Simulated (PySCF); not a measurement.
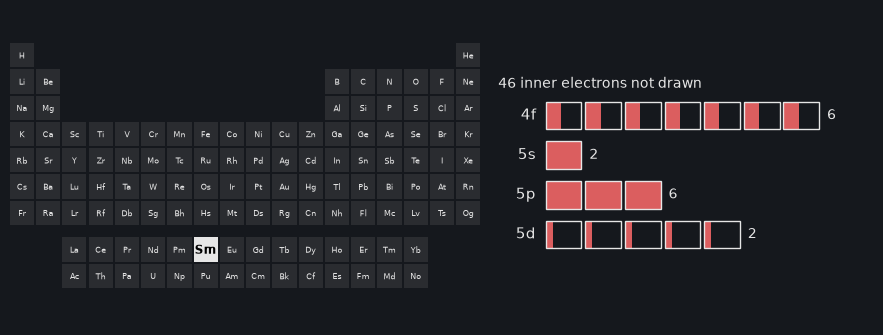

**Figure 1.** Left, the place of samarium in the periodic table; right, the outer shells of the nominal configuration: a box for each of the 2l + 1 orbitals, shaded by the share of the shell that is filled, with the electron count at the right.

# Run report: Sm, atomic calculation

- system: Sm, configuration 1s2 2s2 2p6 3s2 3p6 3d10 4s2 4p6 4d10 4f6 5s2 5p6 5d2, multiplicity 9.
- method: unrestricted PBE0, x2c-TZVPPall, spin-free X2C-1e, Gaussian nucleus (PySCF)

**Input**
```python
from pyscf import gto, scf, dft, mp, cc
import basis_set_exchange as bse
mol = gto.M(atom="Sm 0 0 0", charge=0, spin=8, symmetry="D2h",
            basis=gto.basis.parse(bse.get_basis("x2c-TZVPPall", elements=["Sm"], fmt="nwchem")),
            nucmod="G")
mf = dft.UKS(mol, xc="PBE0").sfx2c1e()
mf.irrep_nelec = {'Ag': (10, 9), 'B1g': (3, 2), 'B2g': (2, 2), 'B3g': (2, 2), 'Au': (1, 0), 'B1u': (5, 4), 'B2u': (6, 4), 'B3u': (6, 4)}
mf.kernel()
```

The script is an equivalent of what the driver set up; the driver started from orbitals of its own, so the log can be shorter than this script's would be, and it computed the properties (radii, ⟨L²⟩, response) afterwards. It held the occupations shell by shell, which the script's counts by irreducible representation don't always enforce.

Hardware: 1 CPU thread, shared host.

**Log (extracts)**
```
damping factor = 0
level_shift factor = 0
DIIS = <class 'pyscf.scf.diis.CDIIS'>
diis_start_cycle = 1
diis_space = 10
diis_damp = 0
SCF conv_tol = 1e-09
SCF conv_tol_grad = None
number electrons alpha = 35  beta = 27
XC functionals = PBE0
    C. Adamo and V. Barone.,  J. Chem. Phys. 110, 6158 (1999)
    M. Ernzerhof and G. E. Scuseria.,  J. Chem. Phys. 110, 5029 (1999)
cycle= 1 E= -10426.1763628092  delta_E= -0.0181  |g|= 0.145  |ddm|= 0.239
cycle= 2 E= -10426.1720073889  delta_E= 0.00436  |g|= 0.228  |ddm|= 0.202
cycle= 3 E= -10426.1789445128  delta_E= -0.00694  |g|= 0.0116  |ddm|= 0.116
cycle= 4 E= -10426.1789755761  delta_E= -3.11e-05  |g|= 0.00217  |ddm|= 0.0155
cycle= 5 E= -10426.1789812903  delta_E= -5.71e-06  |g|= 0.000925  |ddm|= 0.0149
cycle= 6 E= -10426.1789793057  delta_E= 1.98e-06  |g|= 0.000704  |ddm|= 0.0152
cycle= 7 E= -10426.1789773719  delta_E= 1.93e-06  |g|= 8.58e-05  |ddm|= 0.0067
cycle= 8 E= -10426.1789773974  delta_E= -2.56e-08  |g|= 1.43e-05  |ddm|= 0.000604
cycle= 9 E= -10426.1789773974  delta_E= -2.36e-11  |g|= 2.18e-06  |ddm|= 6.39e-05
converged SCF energy = -10426.1789773974  <S^2> = 20.002744  2S+1 = 9.0006097
```

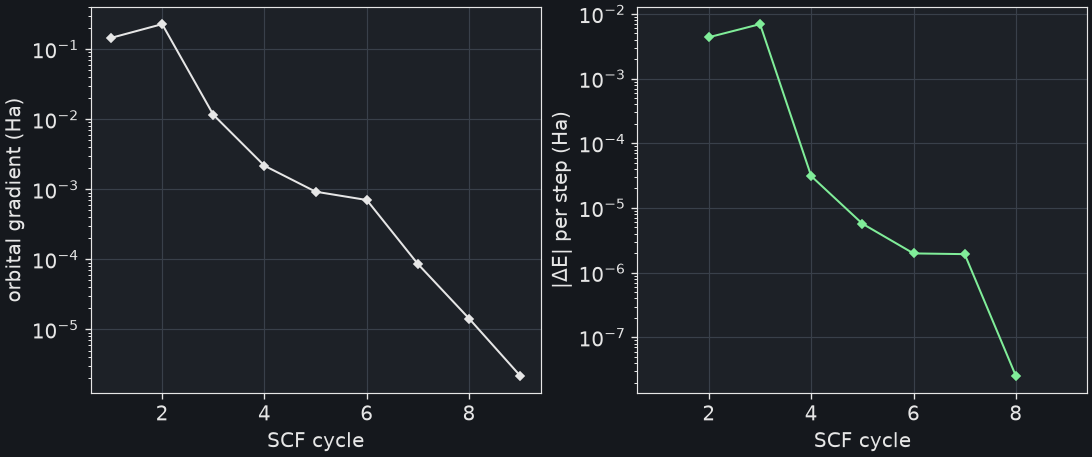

**Figure 2.** Convergence: orbital gradient and change of the energy from step to step (the smallest changes aren't drawn) against the SCF cycle. The residual falls almost steadily, with no more than small rises or pauses. It goes from 0.14 to 2.2×10⁻⁶ in 9 steps.

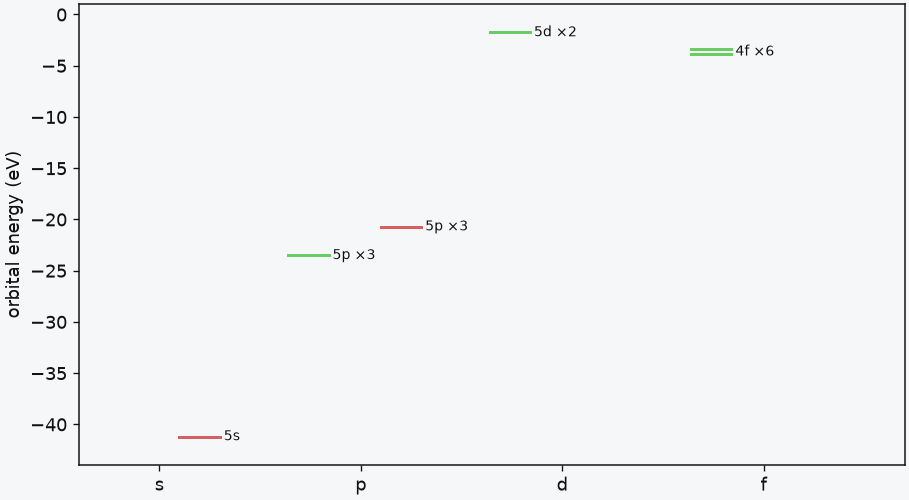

**Figure 3.** Orbital energies of the mean field, from the top down to −41.2 eV, by angular momentum, α spin at the left of each column and β at the right; ×n counts the orbitals under one label. Empty levels that the record names by l alone aren't drawn. The highest filled orbital is 5d α at −1.76 eV, the lowest empty one s α at −2.24 eV.

**Summary**

| quantity | value |
| --- | --- |
| outcome | converged |
| total energy | −10426.1790 hartree |
| ⟨S²⟩ | 20.003 |
| ⟨L²⟩ | 24.10 |
| SCF iterations | 9 |
| CPU time | 5.4 s (integrals apart) |

**Remarks**

The driver held the occupations shell by shell, and empty s levels lie below the filled 5d. The script shown fixes the counts by irreducible representation only, so by itself it can fall to another configuration. This is not the ground configuration of the species. ⟨L²⟩ departs from that of the intended term, so the determinant mixes terms.
